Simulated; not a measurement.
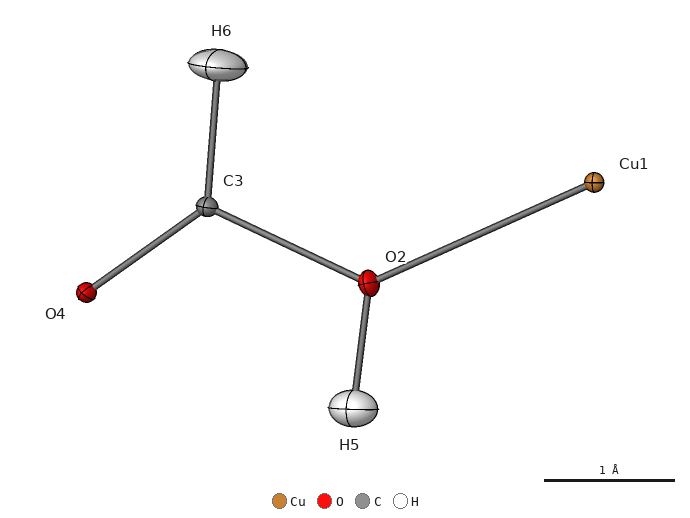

Displacement ellipsoids at the 50 % level, from the internal vibrations of the free molecule (harmonic, no overall translation or rotation; no half-axis is drawn under 0.075 Å). The species has charge +1 and is a spin singlet. Vibrations computed with RKS PBE0-D4/def2-TZVP. Temperature: 100 K.

Give the displacement parameters, one line for each set of equivalent atoms.

| atom | U_eq (Å²) | rms amplitudes (Å) |
| --- | --- | --- |
| Cu1 | 0.00036 | 0.011, 0.019, 0.024 |
| O2 | 0.0061 | 0.039, 0.066, 0.111 |
| C3 | 0.0033 | 0.032, 0.055, 0.077 |
| O4 | 0.0047 | 0.040, 0.044, 0.102 |
| H5 | 0.0151 | 0.091, 0.124, 0.147 |
| H6 | 0.0301 | 0.078, 0.142, 0.253 |

Timing: the PBE0-D4/def2-TZVP vibrational analysis behind this (6 atoms in its input) took 52 s (wall time) on 4 threads (processor not recorded). The program was a development build.
